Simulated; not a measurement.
## Nudged elastic band of CH2OSSe (part 1 of 2)

CH2OSSe, computed with RKS PBE0-D4/def2-SVP.

The run did not end well. It belongs to a series of runs on one base structure; here: band between the two ends.

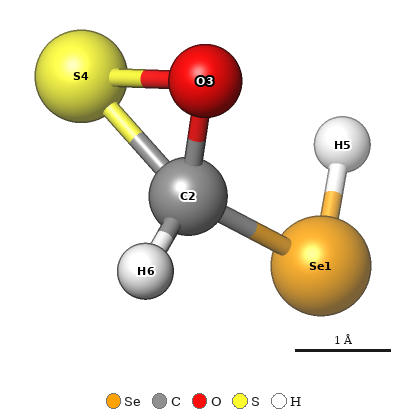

Fig. 1: The starting structure (ball-and-stick view, seen at a tilt; atoms are numbered from 1 in the order of the input). Bond lengths as drawn: C–H 1.10 Å, C–O 1.36 Å, C–S 1.79 Å, C–Se 1.92 Å, H–Se 1.47 Å and O–S 1.76 Å.

What the run reported

```csv
quantity,value
outcome,not converged
"barrier, forward (band not converged)",1.916 eV
"barrier, backward",4.016 eV
hardware,"2 threads of Intel Xeon (Sapphire Rapids), 16 GiB of memory available, shared host"
wall time,18 min (CPU time 34 min)
peak memory,0.22 GiB
```

What went wrong

The run did not converge: “NEB band did not converge after 60 iterations: max|band force component| = 1.84e0 eV/Å (threshold 5.0e-2); raise `neb.max_iterations` in a new run, which can start from the last band evaluated (`neb.initial_path`, with `crystal.atoms` and `neb.final_atoms` set to its first and last images), add images, or start from endpoints closer to local minima …” Its last values are not results.

The input
```yaml
crystal:
  periodic: [false, false, false]
  atoms:
    - { symbol: Se, position_ang: [0.310465, 1.423556, -0.798034] }
    - { symbol: C, position_ang: [0.376887, -0.121396, 0.346945] }
    - { symbol: O, position_ang: [-0.730683, -0.478939, 1.058259] }
    - { symbol: S, position_ang: [-0.303149, -1.705118, -0.12565] }
    - { symbol: H, position_ang: [-0.989942, 1.038945, -1.367159] }
    - { symbol: H, position_ang: [1.336421, -0.157048, 0.885649] }
basis:
  gaussian: { orbitals: def2-SVP }
hamiltonian:
  xc: pbe0
  dispersion: d4
neb:
  order_check: false
  images: 9
  f_tol: 0.05
  max_iterations: 60
  final_atoms:
    - { symbol: Se, position_ang: [0.30132958, 1.17293607, -0.8425206] }
    - { symbol: C, position_ang: [-0.41044117, -0.29191148, 0.22168476] }
    - { symbol: O, position_ang: [-1.57225208, -0.48120318, 0.39494528] }
    - { symbol: S, position_ang: [0.82938636, -1.35708017, 0.93709614] }
    - { symbol: H, position_ang: [-1.05001406, 1.66287769, -1.14781627] }
    - { symbol: H, position_ang: [1.90199037, -0.70561892, 0.43662068] }
  initial_path:
    images:
      - { positions_ang: [[0.310465, 1.423556, -0.798034], [0.376887, -0.121396, 0.346945], [-0.730683, -0.478939, 1.058259], [-0.303149, -1.705118, -0.12565], [-0.989942, 1.038945, -1.367159], [1.336421, -0.157048, 0.885649]] }
      - { positions_ang: [[0.27481798, 1.45426048, -0.80674058], [0.3504772, -0.05462209, 0.38264405], [-0.76581172, -0.46161362, 1.03082445], [-0.22630395, -1.664981, -0.07905319], [-0.99669982, 1.02855432, -1.388954], [1.36351932, -0.3015981, 0.86128927]] }
      - { positions_ang: [[0.23917096, 1.48496497, -0.81544715], [0.32406739, 0.01215183, 0.4183431], [-0.80094045, -0.44428823, 1.00338991], [-0.1494589, -1.624844, -0.03245639], [-1.00345764, 1.01816364, -1.410749], [1.39061764, -0.4461482, 0.83692954]] }
      - { positions_ang: [[0.20352394, 1.51566945, -0.82415373], [0.29765759, 0.07892574, 0.45404214], [-0.83606917, -0.42696285, 0.97595536], [-0.07261385, -1.584707, 0.01414042], [-1.01021546, 1.00777296, -1.432544], [1.41771595, -0.59069831, 0.8125698]] }
      - { positions_ang: [[0.16787691, 1.54637394, -0.8328603], [0.27124778, 0.14569966, 0.48974119], [-0.87119789, -0.40963747, 0.94852081], [0.0042312, -1.54457, 0.06073723], [-1.01697328, 0.99738228, -1.454339], [1.44481427, -0.73524841, 0.78821007]] }
      - { positions_ang: [[0.13222989, 1.57707842, -0.84156688], [0.24483798, 0.21247357, 0.52544024], [-0.90632661, -0.39231208, 0.92108626], [0.08107625, -1.504433, 0.10733404], [-1.0237311, 0.9869916, -1.476134], [1.47191259, -0.87979851, 0.76385034]] }
      - { positions_ang: [[0.16604983, 1.49624995, -0.84175762], [0.11378215, 0.11159656, 0.46468914], [-1.03951171, -0.4100903, 0.81585807], [0.23073827, -1.47496243, 0.27328646], [-1.02898769, 1.12216882, -1.41047045], [1.55792815, -0.84496259, 0.69840441]] }
      - { positions_ang: [[0.19986977, 1.41542148, -0.84194837], [-0.01727368, 0.01071955, 0.40393805], [-1.1726968, -0.42786852, 0.71062987], [0.38040029, -1.44549187, 0.43923888], [-1.03424428, 1.25734604, -1.3448069], [1.6439437, -0.81012667, 0.63295848]] }
      - { positions_ang: [[0.23368971, 1.33459301, -0.84213911], [-0.14832951, -0.09015746, 0.34318695], [-1.30588189, -0.44564674, 0.60540167], [0.53006232, -1.4160213, 0.6051913], [-1.03950088, 1.39252325, -1.27914336], [1.72995926, -0.77529076, 0.56751255]] }
      - { positions_ang: [[0.26750965, 1.25376454, -0.84232985], [-0.27938534, -0.19103447, 0.28243585], [-1.43906699, -0.46342496, 0.50017348], [0.67972434, -1.38655074, 0.77114372], [-1.04475747, 1.52770047, -1.21347981], [1.81597481, -0.74045484, 0.50206662]] }
      - { positions_ang: [[0.30132958, 1.17293607, -0.8425206], [-0.41044117, -0.29191148, 0.22168476], [-1.57225208, -0.48120318, 0.39494528], [0.82938636, -1.35708017, 0.93709614], [-1.05001406, 1.66287769, -1.14781627], [1.90199037, -0.70561892, 0.43662068]] }
```

Command:
```bash
dft run input.yaml --threads 2 --pin off --max-ram 3072MiB --backend cpu --events-out ev --progress --plain --runs-dir out
```

Output
```
Engine: dft, x86_64-unknown-linux-gnu
Functional definition: PBE0
  parameter a = 0.25
  parameter kappa = 0.804
  parameter beta = 0.06672455060314922
  exchange = (1 - a)*pbe_x(kappa = kappa, mu = beta*pi^2/3) + a*exact_x
  correlation = pbe_c(beta = beta)
917 factors; integrals over basis functions are off by at most 3.5e-4 eV
mean field evaluation 1: about -79268.4189 eV, gradient 3.3e1 eV
mean field evaluation 2: about -79260.9392 eV, gradient 6.7e1 eV
mean field evaluation 4: about -79270.6626 eV, gradient 2.8e0 eV
mean field evaluation 8: about -79270.7044 eV, gradient 4.8e-2 eV
mean field evaluation 16: about -79270.7044 eV, gradient 5.3e-6 eV
mean field -79270.70437894 eV, -2913.1446543128 hartree, gradient 5.4e-6 eV, S^2 0.000000; 0 other end points of the search recorded, 0 dependent functions left out
the calculation of the forces begins
reference -79270.70439653 eV, -2913.1446549591 hartree; 33, 33 occupied and 55, 55 virtual orbitals, 917 factors
919 factors; integrals over basis functions are off by at most 9.3e-4 eV
mean field evaluation 32: about -79272.8018 eV, gradient 3.5e-5 eV
mean field -79272.80176912 eV, -2913.2217319804 hartree, gradient 3.5e-5 eV, S^2 0.000000; 0 other end points of the search recorded, 0 dependent functions left out
[... from here on the field's lines of each further geometry are left out, up to the last ...]
NEB iter   1: max|band force component| = 8.354e0 eV/Å  barrier→ = 5.2953 eV  barrier← = 7.3956 eV  Δτ_max = 0.1995 Å  (312 SCF iters)
NEB iter   2: max|band force component| = 5.965e0 eV/Å  barrier→ = 3.8604 eV  barrier← = 5.9607 eV  Δτ_max = 0.2000 Å  (323 SCF iters)
NEB iter   3: max|band force component| = 6.111e0 eV/Å  barrier→ = 3.5769 eV  barrier← = 5.6772 eV  Δτ_max = 0.1014 Å  (314 SCF iters)
NEB iter   4: max|band force component| = 2.421e0 eV/Å  barrier→ = 3.0375 eV  barrier← = 5.1379 eV  Δτ_max = 0.2000 Å  (291 SCF iters)
NEB iter   5: max|band force component| = 2.463e0 eV/Å  barrier→ = 2.7970 eV  barrier← = 4.8973 eV  Δτ_max = 0.0999 Å  (319 SCF iters)
NEB iter   6: max|band force component| = 1.073e0 eV/Å  barrier→ = 2.6750 eV  barrier← = 4.7753 eV  Δτ_max = 0.2000 Å  (295 SCF iters)
NEB iter   7: max|band force component| = 1.872e0 eV/Å  barrier→ = 2.4963 eV  barrier← = 4.5967 eV  Δτ_max = 0.0997 Å  (318 SCF iters)
NEB iter   8: max|band force component| = 7.641e-1 eV/Å  barrier→ = 2.3918 eV  barrier← = 4.4921 eV  Δτ_max = 0.1000 Å  (295 SCF iters)
NEB iter   9: max|band force component| = 7.733e-1 eV/Å  barrier→ = 2.3270 eV  barrier← = 4.4273 eV  Δτ_max = 0.0501 Å  (292 SCF iters)
NEB iter  10: max|band force component| = 6.915e-1 eV/Å  barrier→ = 2.3199 eV  barrier← = 4.4203 eV  Δτ_max = 0.1006 Å  (291 SCF iters)
NEB iter  11: max|band force component| = 5.478e-1 eV/Å  barrier→ = 2.3367 eV  barrier← = 4.4371 eV  Δτ_max = 0.1009 Å  (292 SCF iters)
NEB iter  12: max|band force component| = 6.522e-1 eV/Å  barrier→ = 2.3405 eV  barrier← = 4.4408 eV  Δτ_max = 0.0503 Å  (288 SCF iters)
NEB iter  13: max|band force component| = 6.271e-1 eV/Å  barrier→ = 2.3363 eV  barrier← = 4.4366 eV  Δτ_max = 0.0503 Å  (289 SCF iters)
NEB iter  14: max|band force component| = 5.997e-1 eV/Å  barrier→ = 2.3392 eV  barrier← = 4.4395 eV  Δτ_max = 0.1013 Å  (288 SCF iters)
NEB iter  15: max|band force component| = 5.250e-1 eV/Å  barrier→ = 2.3297 eV  barrier← = 4.4300 eV  Δτ_max = 0.2000 Å  (291 SCF iters)
NEB iter  16: max|band force component| = 1.045e0 eV/Å  barrier→ = 2.0988 eV  barrier← = 4.1991 eV  Δτ_max = 0.1000 Å  (308 SCF iters)
NEB iter  17: max|band force component| = 9.631e-1 eV/Å  barrier→ = 1.9727 eV  barrier← = 4.0730 eV  Δτ_max = 0.0998 Å  (286 SCF iters)
NEB iter  18: max|band force component| = 7.022e-1 eV/Å  barrier→ = 1.8764 eV  barrier← = 3.9768 eV  Δτ_max = 0.1012 Å  (287 SCF iters)
NEB iter  19: max|band force component| = 1.093e0 eV/Å  barrier→ = 1.8725 eV  barrier← = 3.9728 eV  Δτ_max = 0.0503 Å  (299 SCF iters)
NEB iter  20: max|band force component| = 9.027e-1 eV/Å  barrier→ = 1.8923 eV  barrier← = 3.9926 eV  Δτ_max = 0.1002 Å  (293 SCF iters)
NEB iter  21: max|band force component| = 7.622e-1 eV/Å  barrier→ = 1.9452 eV  barrier← = 4.0456 eV  Δτ_max = 0.1020 Å  (293 SCF iters)
NEB iter  22: max|band force component| = 5.102e-1 eV/Å  barrier→ = 1.9754 eV  barrier← = 4.0757 eV  Δτ_max = 0.1017 Å  (292 SCF iters)
NEB iter  23: max|band force component| = 6.906e-1 eV/Å  barrier→ = 2.0107 eV  barrier← = 4.1110 eV  Δτ_max = 0.0501 Å  (286 SCF iters)
NEB iter  24: max|band force component| = 4.604e-1 eV/Å  barrier→ = 2.0457 eV  barrier← = 4.1460 eV  CI = image 4  Δτ_max = 0.0501 Å  (288 SCF iters)
NEB iter  25: max|band force component| = 4.999e-1 eV/Å  barrier→ = 2.0359 eV  barrier← = 4.1362 eV  CI = image 4  Δτ_max = 0.1001 Å  (280 SCF iters)
NEB iter  26: max|band force component| = 5.394e-1 eV/Å  barrier→ = 1.9562 eV  barrier← = 4.0565 eV  CI = image 4  Δτ_max = 0.1007 Å  (290 SCF iters)
NEB iter  27: max|band force component| = 6.768e-1 eV/Å  barrier→ = 1.8568 eV  barrier← = 3.9571 eV  CI = image 4  Δτ_max = 0.0501 Å  (289 SCF iters)
NEB iter  28: max|band force component| = 7.466e-1 eV/Å  barrier→ = 1.8139 eV  barrier← = 3.9142 eV  CI = image 4  Δτ_max = 0.1005 Å  (282 SCF iters)
NEB iter  29: max|band force component| = 8.184e-1 eV/Å  barrier→ = 1.7382 eV  barrier← = 3.8385 eV  CI = image 4  Δτ_max = 0.2000 Å  (272 SCF iters)
NEB iter  30: max|band force component| = 1.058e0 eV/Å  barrier→ = 1.6563 eV  barrier← = 3.7566 eV  CI = image 4  Δτ_max = 0.1993 Å  (269 SCF iters)
NEB iter  31: max|band force component| = 1.494e0 eV/Å  barrier→ = 1.7111 eV  barrier← = 3.8114 eV  CI = image 4  Δτ_max = 0.1999 Å  (274 SCF iters)
NEB iter  32: max|band force component| = 1.887e0 eV/Å  barrier→ = 1.8665 eV  barrier← = 3.9668 eV  CI = image 4  Δτ_max = 0.1980 Å  (278 SCF iters)
NEB iter  33: max|band force component| = 1.729e0 eV/Å  barrier→ = 1.8526 eV  barrier← = 3.9529 eV  CI = image 4  Δτ_max = 0.1941 Å  (290 SCF iters)
NEB iter  34: max|band force component| = 1.525e0 eV/Å  barrier→ = 1.8923 eV  barrier← = 3.9926 eV  CI = image 4  Δτ_max = 0.2000 Å  (305 SCF iters)
NEB iter  35: max|band force component| = 8.457e-1 eV/Å  barrier→ = 1.6910 eV  barrier← = 3.7913 eV  CI = image 4  Δτ_max = 0.2000 Å  (315 SCF iters)
NEB iter  36: max|band force component| = 1.923e0 eV/Å  barrier→ = 1.6956 eV  barrier← = 3.7959 eV  CI = image 5  Δτ_max = 0.1000 Å  (310 SCF iters)
NEB iter  37: max|band force component| = 1.799e0 eV/Å  barrier→ = 1.6844 eV  barrier← = 3.7847 eV  CI = image 5  Δτ_max = 0.1010 Å  (298 SCF iters)
NEB iter  38: max|band force component| = 1.588e0 eV/Å  barrier→ = 1.6171 eV  barrier← = 3.7175 eV  CI = image 5  Δτ_max = 0.1003 Å  (285 SCF iters)
NEB iter  39: max|band force component| = 1.861e0 eV/Å  barrier→ = 1.5904 eV  barrier← = 3.6907 eV  CI = image 3  Δτ_max = 0.1006 Å  (288 SCF iters)
NEB iter  40: max|band force component| = 1.075e0 eV/Å  barrier→ = 1.6855 eV  barrier← = 3.7859 eV  CI = image 5  Δτ_max = 0.0997 Å  (288 SCF iters)
NEB iter  41: max|band force component| = 1.063e0 eV/Å  barrier→ = 1.6145 eV  barrier← = 3.7148 eV  CI = image 5  Δτ_max = 0.2000 Å  (287 SCF iters)
NEB iter  42: max|band force component| = 2.630e0 eV/Å  barrier→ = 1.8230 eV  barrier← = 3.9234 eV  CI = image 3  Δτ_max = 0.0995 Å  (295 SCF iters)
NEB iter  43: max|band force component| = 1.433e0 eV/Å  barrier→ = 1.7708 eV  barrier← = 3.8711 eV  CI = image 5  Δτ_max = 0.1987 Å  (289 SCF iters)
NEB iter  44: max|band force component| = 2.019e0 eV/Å  barrier→ = 1.7470 eV  barrier← = 3.8473 eV  CI = image 3  Δτ_max = 0.1002 Å  (299 SCF iters)
NEB iter  45: max|band force component| = 1.074e0 eV/Å  barrier→ = 1.7512 eV  barrier← = 3.8515 eV  CI = image 5  Δτ_max = 0.1986 Å  (289 SCF iters)
NEB iter  46: max|band force component| = 9.226e-1 eV/Å  barrier→ = 1.5672 eV  barrier← = 3.6676 eV  CI = image 5  Δτ_max = 0.1982 Å  (287 SCF iters)
NEB iter  47: max|band force component| = 1.558e0 eV/Å  barrier→ = 1.5050 eV  barrier← = 3.6053 eV  CI = image 4  Δτ_max = 0.2000 Å  (284 SCF iters)
NEB iter  48: max|band force component| = 1.459e0 eV/Å  barrier→ = 1.8151 eV  barrier← = 3.9154 eV  CI = image 5  Δτ_max = 0.2000 Å  (291 SCF iters)
NEB iter  49: max|band force component| = 1.264e0 eV/Å  barrier→ = 1.6594 eV  barrier← = 3.7597 eV  CI = image 5  Δτ_max = 0.2000 Å  (279 SCF iters)
NEB iter  50: max|band force component| = 1.619e0 eV/Å  barrier→ = 1.5041 eV  barrier← = 3.6044 eV  CI = image 4  Δτ_max = 0.1966 Å  (295 SCF iters)
NEB iter  51: max|band force component| = 1.453e0 eV/Å  barrier→ = 1.7655 eV  barrier← = 3.8658 eV  CI = image 5  Δτ_max = 0.1955 Å  (291 SCF iters)
NEB iter  52: max|band force component| = 1.989e0 eV/Å  barrier→ = 2.2568 eV  barrier← = 4.3571 eV  CI = image 1  Δτ_max = 0.1010 Å  (312 SCF iters)
NEB iter  53: max|band force component| = 1.829e0 eV/Å  barrier→ = 2.0896 eV  barrier← = 4.1899 eV  CI = image 1  Δτ_max = 0.1003 Å  (292 SCF iters)
NEB iter  54: max|band force component| = 1.954e0 eV/Å  barrier→ = 1.9831 eV  barrier← = 4.0835 eV  CI = image 5  Δτ_max = 0.1943 Å  (285 SCF iters)
NEB iter  55: max|band force component| = 1.880e0 eV/Å  barrier→ = 2.0767 eV  barrier← = 4.1770 eV  CI = image 5  Δτ_max = 0.1970 Å  (295 SCF iters)
NEB iter  56: max|band force component| = 2.146e0 eV/Å  barrier→ = 2.0460 eV  barrier← = 4.1463 eV  CI = image 5  Δτ_max = 0.1013 Å  (297 SCF iters)
NEB iter  57: max|band force component| = 1.983e0 eV/Å  barrier→ = 2.0583 eV  barrier← = 4.1586 eV  CI = image 5  Δτ_max = 0.2000 Å  (285 SCF iters)
NEB iter  58: max|band force component| = 1.952e0 eV/Å  barrier→ = 2.1177 eV  barrier← = 4.2180 eV  CI = image 5  Δτ_max = 0.2000 Å  (304 SCF iters)
NEB iter  59: max|band force component| = 1.829e0 eV/Å  barrier→ = 2.3167 eV  barrier← = 4.4171 eV  CI = image 5  Δτ_max = 0.2000 Å  (309 SCF iters)
the calculation of the forces begins
reference -79272.86569374 eV, -2913.2240811667 hartree; 33, 33 occupied and 55, 55 virtual orbitals, 919 factors
these checks for a lower state are left out or cut short: starts, cluster_reference, orbital_swaps, neighbouring_geometries, increment
919 factors; integrals over basis functions are off by at most 7.6e-4 eV
mean field -79272.55961677 eV, -2913.2128330454 hartree, gradient 1.6e-5 eV, S^2 0.000000; 0 other end points of the search recorded, 0 dependent functions left out
the calculation of the forces begins
reference -79272.55963463 eV, -2913.2128337019 hartree; 33, 33 occupied and 55, 55 virtual orbitals, 919 factors
NEB iter  60: max|band force component| = 1.844e0 eV/Å  barrier→ = 1.9160 eV  barrier← = 4.0164 eV  CI = image 5  Δτ_max = 0.2000 Å  (295 SCF iters)
```
